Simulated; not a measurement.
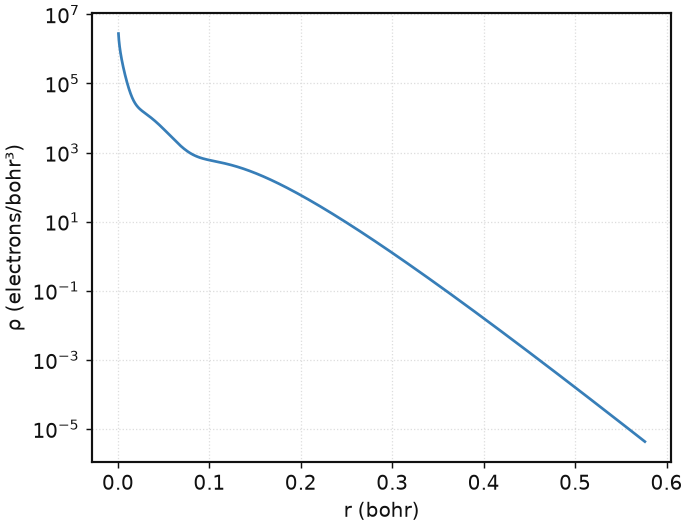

The Np⁷⁴⁺ ion in the configuration [Ar] 3d1 (high spin). Level of theory: scalar-relativistic Kohn-Sham, r2SCAN, spin-polarised, spherical densities, finite nucleus. Computed with the in-house radial solver.

The plot shows the electron density ρ(r) on a logarithmic scale.

> What does the plot show?

The density falls from 2.8×10⁶ electrons/bohr³ at the inner end (r = 0.00054 bohr) to 0.001 at r = 0.461 bohr, a common measure of the size of an atom or ion. The steps in the slope mark the shells; the radial density has its minima at 0.017 and 0.088 bohr.

Timing: the run behind this needed 0.13 s on one thread (processor not recorded).
